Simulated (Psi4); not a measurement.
# Run report: Cu2, frequency calculation

Cu2, SMILES [Cu][Cu], computed with HF/aug-cc-pVDZ, RHF (Psi4 1.11).

The geometry was optimised with hf/aug-cc-pVDZ.

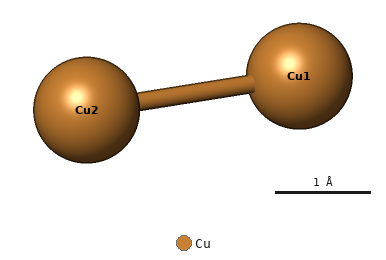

Figure 1. The structure (ball-and-stick view, seen at a tilt; atoms are numbered from 1 in the order of the input). Sticks mark near contacts. Bond lengths as drawn: Cu–Cu 2.45 Å.

The input (run_ase.py)
```python
import numpy as np
from ase.calculators.psi4 import Psi4
from ase.io import read
from ase.vibrations import Vibrations

a = read('cu2.xyz')
calc = Psi4(atoms=a, method='hf', basis='aug-cc-pVDZ', memory='1600MB', num_threads=1, charge=0, multiplicity=1, label='cu2')
a.calc = calc

vib = Vibrations(a, delta=0.005)
vib.run()
vib.summary()
```

File cu2.xyz
```
2
Cu2
Cu     0.000000     0.000000    -0.114449
Cu     0.000000     0.000000     2.334149
```

Machine: 1 thread of AMD EPYC (Zen 5), 176 GiB of memory available, shared host.

Command:
```bash
python run_ase.py
```

What the program printed
```
gradient() will perform analytic gradient computation.

   => Loading Basis Set <=

    Name: AUG-CC-PVDZ
    Role: ORBITAL
    Keyword: BASIS

         ---------------------------------------------------------
                                   SCF
                              RHF Reference
                        1 Threads,   1525 MiB Core
         ---------------------------------------------------------

  ==> Geometry <==

    Molecular point group: c1
    Full point group: D_inf_h

    Geometry (in Angstrom), charge = 0, multiplicity = 1:

       Center              X                  Y                   Z               Mass
    ------------   -----------------  -----------------  -----------------  -----------------
         CU           0.000000000000     0.000000000000    -1.226799000000    62.929597720000
         CU           0.000000000000     0.000000000000     1.226799000000    62.929597720000

  Running in c1 symmetry.

  Rotational constants: A = ************  B =      0.08899  C =      0.08899 [cm^-1]
  Rotational constants: A = ************  B =   2667.99752  C =   2667.99752 [MHz]
  Nuclear repulsion =  181.381805077062353

  Charge       = 0
  Multiplicity = 1
  Electrons    = 58
  Nalpha       = 29
  Nbeta        = 29

  ==> Algorithm <==

  SCF Algorithm Type is DF.
  DIIS enabled.
  MOM disabled.
  Fractional occupation disabled.
  Guess Type is SAD.
  Energy threshold   = 1.00e-08
  Density threshold  = 1.00e-08
  Integral threshold = 1.00e-12

  ==> Primary Basis <==

  Basis Set: AUG-CC-PVDZ
    Blend: AUG-CC-PVDZ
    Number of shells: 38
    Number of basis functions: 118
    Number of Cartesian functions: 138
    Spherical Harmonics?: true
    Max angular momentum: 3

   => Loading Basis Set <=

    Name: (AUG-CC-PVDZ AUX)
    Role: JKFIT
    Keyword: DF_BASIS_SCF

  ==> Integral Setup <==

  DFHelper Memory: AOs need 0.061 GiB; user supplied 1.118 GiB.
  SCF_SUBTYPE=INCORE selected. In-core MEM_DF algorithm will be used.
  Using in-core AOs.

  ==> MemDFJK: Density-Fitted J/K Matrices <==

    J tasked:                   Yes
    K tasked:                   Yes
    wK tasked:                   No
    Memory [MiB]:              1144
    Algorithm:                 Core
    Schwarz Cutoff:           1E-12
    Mask sparsity (%):       0.0000
    Fitting Condition:        1E-10

   => Auxiliary Basis Set <=

  Basis Set: (AUG-CC-PVDZ AUX)
    Blend: DEF2-UNIVERSAL-JKFIT
    Number of shells: 116
    Number of basis functions: 528
    Number of Cartesian functions: 754
    Spherical Harmonics?: true
    Max angular momentum: 6

  Minimum eigenvalue in the overlap matrix is 8.3067755424E-05.
  Reciprocal condition number of the overlap matrix is 1.4781761401E-05.
    Using symmetric orthogonalization.

  ==> Pre-Iterations <==

  SCF Guess: Superposition of Atomic Densities via on-the-fly atomic UHF (no occupation information).

   -------------------------
    Irrep   Nso     Nmo
   -------------------------
     A        118     118
   -------------------------
    Total     118     118
   -------------------------

  ==> Iterations <==

                           Total Energy        Delta E     RMS |[F,P]|

   @DF-RHF iter SAD: -3271.06826759176511   -3.27107e+03   0.00000e+00
   @DF-RHF iter   1: -3273.55313849788945   -2.48487e+00   4.24243e-02 DIIS/ADIIS
   @DF-RHF iter   2: -3186.58521985497100    8.69679e+01   8.51760e-02 DIIS/ADIIS
   @DF-RHF iter   3: -3277.24099346817820   -9.06558e+01   1.90743e-02 DIIS/ADIIS
   @DF-RHF iter   4: -3277.93043301450234   -6.89440e-01   1.81844e-03 DIIS/ADIIS
   @DF-RHF iter   5: -3277.94067146219322   -1.02384e-02   3.45505e-04 DIIS/ADIIS
   @DF-RHF iter   6: -3277.94209279905863   -1.42134e-03   2.60869e-04 DIIS/ADIIS
   @DF-RHF iter   7: -3277.94249171949241   -3.98920e-04   6.63342e-05 DIIS
   @DF-RHF iter   8: -3277.94253659965671   -4.48802e-05   1.04808e-05 DIIS
   @DF-RHF iter   9: -3277.94253893190989   -2.33225e-06   1.69831e-06 DIIS
   @DF-RHF iter  10: -3277.94253902193077   -9.00209e-08   7.21447e-07 DIIS
   @DF-RHF iter  11: -3277.94253903759682   -1.56660e-08   1.95880e-07 DIIS
   @DF-RHF iter  12: -3277.94253903852950   -9.32687e-10   3.67079e-08 DIIS
   @DF-RHF iter  13: -3277.94253903858453   -5.50244e-11   1.10513e-08 DIIS
   @DF-RHF iter  14: -3277.94253903858862   -4.09273e-12   2.39676e-09 DIIS
  Energy and wave function converged.

  ==> Post-Iterations <==

    Orbital Energies [Eh]
    ---------------------

    Doubly Occupied:

       1A   -328.785483     2A   -328.785483     3A    -40.811006
       4A    -40.811005     5A    -35.610097     6A    -35.610097
       7A    -35.610094     8A    -35.610094     9A    -35.609766
      10A    -35.609758    11A     -4.999598    12A     -4.999356
      13A     -3.313983    14A     -3.311286    15A     -3.311275
      16A     -3.311275    17A     -3.311069    18A     -3.311069
      19A     -0.495900    20A     -0.488617    21A     -0.488617
      22A     -0.479290    23A     -0.479290    24A     -0.475197
      25A     -0.475197    26A     -0.465910    27A     -0.465910
      28A     -0.458440    29A     -0.230138

    Virtual:

      30A      0.003783    31A      0.026985    32A      0.027036
      33A      0.027036    34A      0.043108    35A      0.046072
      36A      0.046072    37A      0.058046    38A      0.087716
      39A      0.094324    40A      0.094324    41A      0.110852
      42A      0.146878    43A      0.146878    44A      0.173788
      45A      0.198965    46A      0.198965    47A      0.238885
      48A      0.242869    49A      0.242869    50A      0.252941
      51A      0.252941    52A      0.282450    53A      0.316548
      54A      0.316548    55A      0.348115    56A      0.374078
      57A      0.374078    58A      0.397427    59A      0.422119
      60A      0.434315    61A      0.434315    62A      0.680828
      63A      0.742036    64A      0.742036    65A      0.744769
      66A      0.744769    67A      0.820603    68A      0.820603
      69A      0.835179    70A      0.955696    71A      0.955696
      72A      1.169414    73A      1.583035    74A      1.606642
      75A      1.606642    76A      1.631610    77A      1.631610
      78A      1.647096    79A      1.670915    80A      1.710637
      81A      1.710637    82A      1.740530    83A      1.740530
      84A      1.781112    85A      1.781112    86A      1.814338
      87A      1.814338    88A      1.845536    89A      1.845536
      90A      2.144279    91A      2.163692    92A      2.175130
      93A      2.175130    94A      3.261393    95A      3.461852
      96A      3.461852    97A      3.508992    98A      3.508992
      99A      3.530117   100A      3.530117   101A      3.593142
     102A      3.593142   103A      3.678754   104A      3.766594
     105A      6.288218   106A      6.288218   107A      6.291518
     108A      6.291518   109A      6.334919   110A      6.334919
     111A      6.354014   112A      6.354014   113A      6.426093
     114A      6.426093   115A      6.487418   116A      6.652354
     117A      6.652354   118A      6.922490

    Final Occupation by Irrep:
              A
    DOCC [    29 ]
    NA   [    29 ]
    NB   [    29 ]

  @DF-RHF Final Energy: -3277.94253903858862

   => Energetics <=

    Nuclear Repulsion Energy =            181.3818050770623529
    One-Electron Energy =               -4943.2000824921233288
    Two-Electron Energy =                1483.8757383764723272
    Total Energy =                      -3277.9425390385886203

Computation Completed

Properties will be evaluated at   0.000000,   0.000000,   0.000000 [a0]

Properties computed using the SCF density matrix

 Multipole Moments:

 ------------------------------------------------------------------------------------
     Multipole            Electronic (a.u.)      Nuclear  (a.u.)        Total (a.u.)
 ------------------------------------------------------------------------------------

 L = 1.  Multiply by 2.5417464519 to convert [e a0] to [Debye]
 Dipole X            :          0.0000000            0.0000000            0.0000000
 Dipole Y            :         -0.0000000            0.0000000           -0.0000000
 Dipole Z            :          0.0000000            0.0000000            0.0000000
 Magnitude           :                                                    0.0000000

 ------------------------------------------------------------------------------------

	total time  =          9 seconds =       0.15 minutes

         ------------------------------------------------------------
                                   SCF GRAD
         ------------------------------------------------------------

  ==> Geometry <==

    Molecular point group: c1
    Full point group: D_inf_h

    Geometry (in Angstrom), charge = 0, multiplicity = 1:

       Center              X                  Y                   Z               Mass
    ------------   -----------------  -----------------  -----------------  -----------------
         CU           0.000000000000     0.000000000000    -1.226799000000    62.929597720000
         CU           0.000000000000     0.000000000000     1.226799000000    62.929597720000

  Nuclear repulsion =  181.381805077062353

  ==> Basis Set <==

  Basis Set: AUG-CC-PVDZ
    Blend: AUG-CC-PVDZ
    Number of shells: 38
    Number of basis functions: 118
    Number of Cartesian functions: 138
    Spherical Harmonics?: true
    Max angular momentum: 3

  ==> DFJKGrad: Density-Fitted SCF Gradients <==

    Gradient:                    1
    J tasked:                  Yes
    K tasked:                  Yes
    wK tasked:                  No
    Integrals threads:           1
    Memory [MiB]:             1144
    Schwarz Cutoff:          1E-12
    Fitting Condition:       1E-10

   => Auxiliary Basis Set <=

  Basis Set: (AUG-CC-PVDZ AUX)
    Blend: DEF2-UNIVERSAL-JKFIT
    Number of shells: 116
    Number of basis functions: 528
    Number of Cartesian functions: 754
    Spherical Harmonics?: true
    Max angular momentum: 6

  -Total Gradient:
     Atom            X                  Y                   Z
    ------   -----------------  -----------------  -----------------
       1        0.000000000000     0.000000000000    -0.000244308607
       2       -0.000000000000    -0.000000000000     0.000244308610

	total time  =         11 seconds =       0.18 minutes
```

Standard output
```
---------------------
  #    meV     cm^-1
---------------------
  0    0.6i      4.9i
  1    0.6i      4.9i
  2    0.0       0.0
  3    0.0       0.0
  4    0.0       0.0
  5   22.7     183.4
---------------------
Zero-point energy: 0.011 eV
```

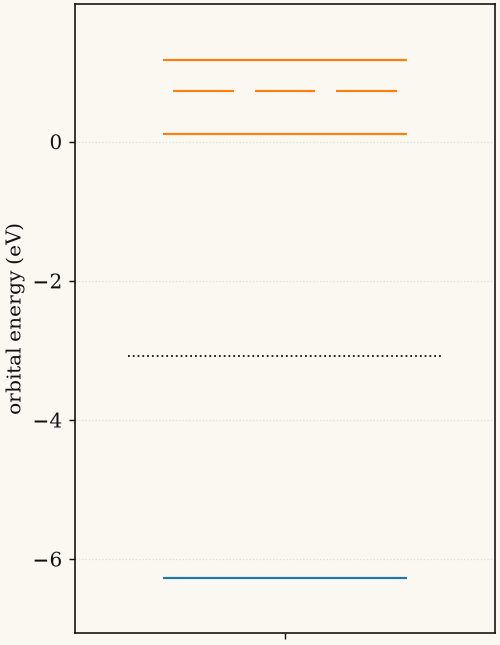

Figure 2. Orbital energies near the frontier; the dotted line parts filled from empty levels, and levels within 0.02 eV of each other stand side by side. Highest filled −6.27 eV, lowest empty 0.10 eV, 6.37 eV apart.

Summary

- outcome: converged
- total energy: −3277.942540 hartree
- basis functions: 118
- HOMO: −6.27 eV
- LUMO: 0.10 eV
- dipole moment: 0.00 D
- wall time: 4.5 min
- peak memory: 0.89 GiB
